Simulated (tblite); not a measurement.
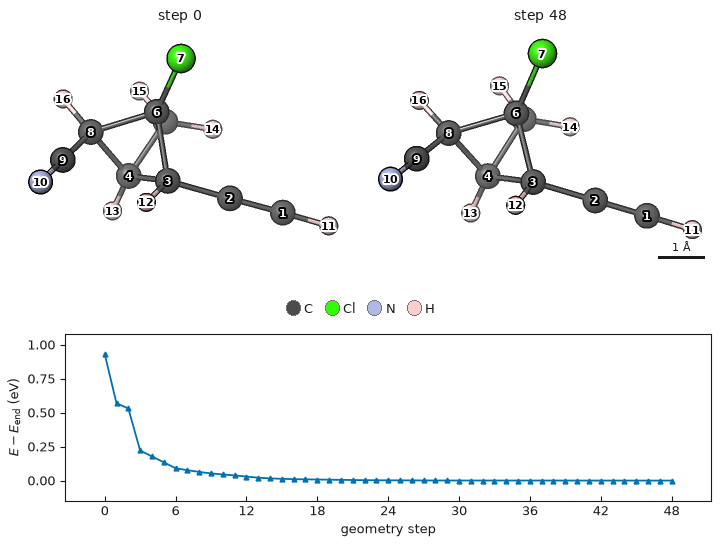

First and last geometry of a relaxation of C₈H₆ClN, with the history of the run. The picture is a ball-and-stick view, seen from a free direction.

Theory: GFN2-xTB geometry optimisation, gas phase (tblite). 

Q: What do the curves and the structures tell?

A: It converged. The atom that moves furthest after the best rigid fit is the N atom (0.23 Å). By element the largest moves are N 0.23 Å, H 0.21 Å, C 0.14 Å, Cl 0.11 Å. Among the contacts that change: C–Cl 1.599 → 1.746 Å, C–C 1.469 → 1.552 Å, C–C 1.488 → 1.550 Å, C–H 1.042 → 1.082 Å. Bond angles that change, for instance: C–C–C 111.2° → 118.8°, C–C–H 117.7° → 110.1°, C–C–H 116.7° → 110.5°. Over 48 geometry steps the energy falls by 0.932 eV.

A run of the GFN2-xTB geometry optimisation behind this (16 atoms in its input) took 0.7 s on one thread of Intel Xeon, with a peak memory of 0.18 GiB. The host was shared, so the time is rough.
